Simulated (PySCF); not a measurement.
# C2H2O (SMILES [CH]C=O) at MC-PDFT(4,4)/def2-SVP (max memory mb 1860, 3 states averaged)

Aim: the vertical ionisation energy of C2H2O at MC-PDFT(4,4)/def2-SVP (max memory mb 1860, 3 states averaged), from 2 runs. The job is set up through a Python script.

The results are computed with PySCF 2.14.0.

## 1. The system as given

C2H2O has 5 atoms, charge 0, and is taken as a triplet. As SMILES, `[CH]C=O`. The shape is that of a GFN2-xTB optimisation.

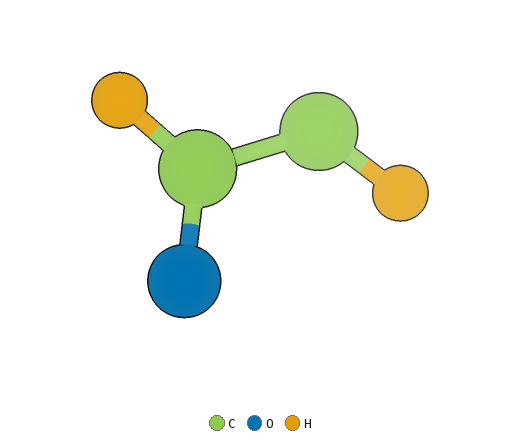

Viewed from a chosen angle; carbon green, oxygen blue, hydrogen amber.

## 2. The vertical excitations at MC-PDFT(4,4)/def2-SVP (max memory mb 1860, 3 states averaged)

File run.py:

```python
# [CH]C=O
import numpy
from pyscf import gto, mcpdft

mol = gto.M(
    atom=[
    ('C', (-0.278480, -0.846830, 0.351420)),
    ('C', (0.359550, 0.352180, 0.034740)),
    ('O', (-0.176840, 1.055050, -0.824630)),
    ('H', (-1.192930, -1.196650, -0.097920)),
    ('H', (1.288690, 0.636240, 0.536390)),
],
    charge=0,
    max_memory=1860,
    basis='def2-svp',
    spin=2,
    verbose=3,
)

mf = mol.ROHF()
mf = mf.newton()
mf.kernel()

cas = mcpdft.CASSCF(mf, 'ftPBE', 4, 4)
cas.fix_spin_(ss=2.0)
cas = cas.state_average_([1 / 3] * 3)
cas.kernel()
states = list(cas.e_states)
e_final = states[0]
print('E = %.10f Eh' % e_final)

roots = (numpy.array(states[1:]) - states[0]) * 27.211386
print('state  energy (Eh)  excitation (eV)')
for i, e in enumerate(states):
    print('%3d %16.8f %9.4f' % (i, e, (e - states[0]) * 27.211386))
```

Started as:

```
$ OMP_NUM_THREADS=1 python run.py
```

What it wrote:

```text
converged SCF energy = -151.522352207087
CASSCF energy = -151.459470247206
CASCI E = -151.459470247206  E(CI) = -3.90951991686143  S^2 = 2.0000000
CASCI state-averaged energy = -151.459470247206
CASCI energy for each state
  State 0 weight 0.333333  E = -151.504328001158 S^2 = 2.0000000
  State 1 weight 0.333333  E = -151.479591651463 S^2 = 2.0000000
  State 2 weight 0.333333  E = -151.394491088998 S^2 = 2.0000000
MC-PDFT state 0 E = -152.198026276616, Eot(ftPBE) = -20.003574032941717
MC-PDFT state 1 E = -152.14893493374646, Eot(ftPBE) = -19.89607900040229
MC-PDFT state 2 E = -152.0886070272955, Eot(ftPBE) = -19.88024561545983
E = -152.1980262766 Eh
state  energy (Eh)  excitation (eV)
  0    -152.19802628    0.0000
  1    -152.14893493    1.3358
  2    -152.08860703    2.9774
```

Wall time 3.3 s (1 thread of Intel Xeon Platinum 8375C at 2.90GHz (Ice Lake), shared host); peak memory 0.29 GiB.

The roots found:

```
excited state  energy (eV)
            1        1.336
            2        2.977
```

## 3. The doublet cation

File job.py:

```python
import numpy
from pyscf import gto, mcpdft

system = gto.Mole()
system.atom = [
    ('C', (-0.278480, -0.846830, 0.351420)),
    ('C', (0.359550, 0.352180, 0.034740)),
    ('O', (-0.176840, 1.055050, -0.824630)),
    ('H', (-1.192930, -1.196650, -0.097920)),
    ('H', (1.288690, 0.636240, 0.536390)),
]
system.basis = 'def2-svp'
system.spin = 1
system.charge = 1
system.max_memory = 1860
system.verbose = 3
system.build()

mf = system.ROHF()
mf.kernel()
if not mf.converged:
    mf = mf.newton().run(mf.mo_coeff, mf.mo_occ)

cas = mcpdft.CASSCF(mf, 'ftPBE', 4, 3)
cas.fix_spin_(ss=0.75)
cas = cas.state_average_([1 / 3] * 3)
cas.kernel()
states = list(cas.e_states)
e_final = states[0]
print(f'total energy: {e_final:.8f} hartree')

roots = (numpy.array(states[1:]) - states[0]) * 27.211386
print('state  energy (Eh)  excitation (eV)')
for i, e in enumerate(states):
    print('%3d %16.8f %9.4f' % (i, e, (e - states[0]) * 27.211386))
```

Started as:

```
$ OMP_NUM_THREADS=1 python job.py
```

What it wrote:

```text
converged SCF energy = -151.101489751051
CASSCF energy = -151.144173102020
CASCI E = -151.144173102020  E(CI) = -3.40261101285896  S^2 = 0.7500000
CASCI state-averaged energy = -151.14417310202
CASCI energy for each state
  State 0 weight 0.333333  E = -151.186171724177 S^2 = 0.7500000
  State 1 weight 0.333333  E = -151.127468317053 S^2 = 0.7500000
  State 2 weight 0.333333  E = -151.11887926483 S^2 = 0.7500000
MC-PDFT state 0 E = -151.82352559055263, Eot(ftPBE) = -19.579338690515925
MC-PDFT state 1 E = -151.78243421784416, Eot(ftPBE) = -19.564488905495175
MC-PDFT state 2 E = -151.77630583962505, Eot(ftPBE) = -19.57362300018988
total energy: -151.82352559 hartree
state  energy (Eh)  excitation (eV)
  0    -151.82352559    0.0000
  1    -151.78243422    1.1182
  2    -151.77630584    1.2849
```

Run time: 5.1 s. Hardware: 1 thread of Intel Xeon Platinum 8375C at 2.90GHz (Ice Lake), shared host; peak memory 0.29 GiB.

The roots found:

```
excited state  energy (eV)
            1        1.118
            2        1.285
```

## 4. Summary of results

Level: MC-PDFT(4,4)/def2-SVP (max memory mb 1860, 3 states averaged).

| quantity | value |
| --- | --- |
| triplet C2H2O: energy of the lowest of 3 roots | -152.19803 Eh |
| triplet C2H2O: dipole moment (Hartree–Fock density) | 2.60 D |
| triplet C2H2O: lowest excitation energy within this active space | 1.34 eV |
| doublet cation: energy of the lowest of 3 roots | -151.82353 Eh |
| doublet cation: lowest excitation energy within this active space | 1.12 eV |
| vertical ionisation energy (to the doublet cation) | 10.191 eV |

Removing an electron at fixed nuclei costs 10.19 eV (235 kcal/mol).
